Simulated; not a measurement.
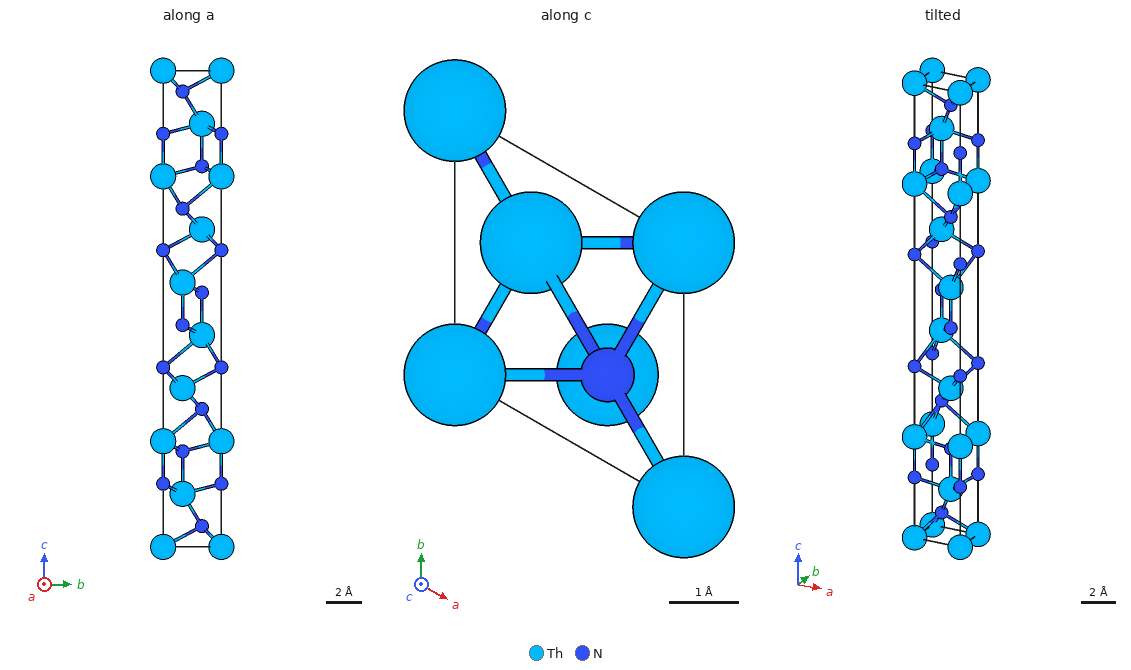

The figure gives a ball-and-stick picture of the atoms, viewed along the a axis, along the c axis and slightly off an axis. The conventional unit cell is drawn as a box.

Size of the cell: a = 3.88 Å, b = 3.88 Å, c = 27.49 Å, α = 90.00°, β = 90.00°, γ = 120.00°.

A stick is drawn for N–Th up to 3.06 Å (cut-off distances).

**Find the formula by counting the atoms in the cell.**

Th$_{3}$N$_{4}$. The cell holds 9 Th, 12 N, counting shared atoms by their share.

**What are the crystal system and the lattice centring?**

Rhombohedral (trigonal R) lattice; the crystal system is trigonal.

**What is the topology of the bonding, in broad terms?**

The bonds build a three-dimensional framework.

Provenance: a structure type known for this compound. The geometry comes from a coarse first relaxation with DFT PBE, scalar-relativistic, plane waves, PAW.

The PBE fixed-volume relaxation behind this (7 atoms in its input) took 8.8 s (wall time) on 8 threads of Arm Neoverse V2, with a peak memory of 0.64 GiB. The host was shared, and the program was a development build.
